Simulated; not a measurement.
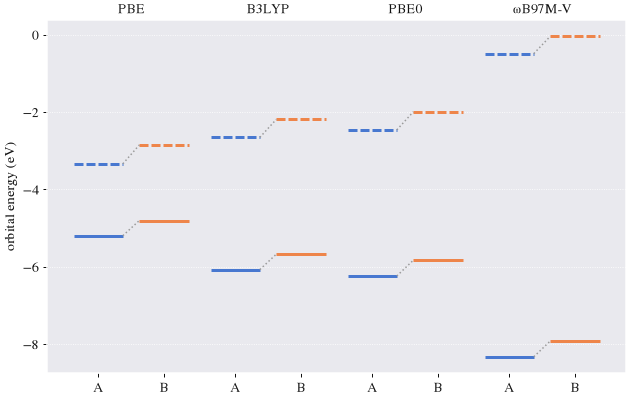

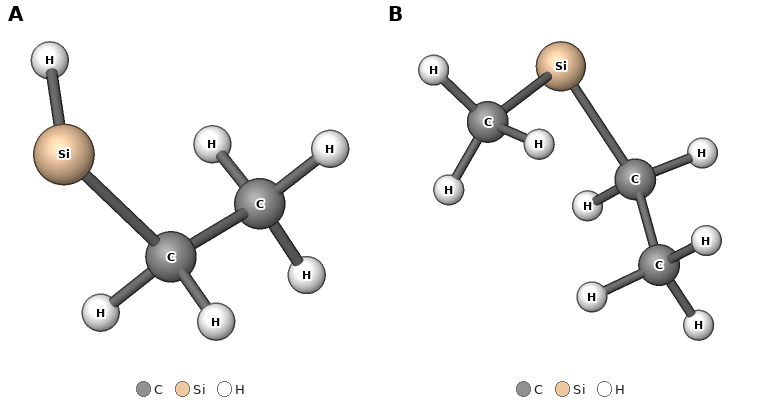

One change: A, C₂H₆Si (SMILES CC[SiH]), becomes B, C₃H₈Si (SMILES CC[Si]C). H on Si is replaced by CH₃. HOMO (solid) and LUMO (dashed) computed in def2-TZVPP at PBE0-D4/def2-TZVP geometries, both minima by their frequencies, gas phase.

Question: What does the change do to HOMO and LUMO?

Answer: PBE: the HOMO rises by 0.39 eV, the LUMO rises by 0.49 eV, and the separation goes from 1.86 to 1.95 eV. B3LYP: the HOMO rises by 0.40 eV, the LUMO rises by 0.47 eV, and the separation goes from 3.42 to 3.48 eV. PBE0: the HOMO rises by 0.41 eV, the LUMO rises by 0.47 eV, and the separation goes from 3.78 to 3.84 eV. ωB97M-V: the HOMO rises by 0.41 eV, the LUMO rises by 0.45 eV, and the separation goes from 7.84 to 7.88 eV.

Question: Do the functionals agree on the effect?

Answer: They agree on the direction for both levels; the HOMO shift lies between 0.39 and 0.41 eV and the LUMO shift between 0.45 and 0.49 eV, while the separations themselves differ by up to 6.0 eV between functionals.

Caveats: one conformer of each flexible molecule.
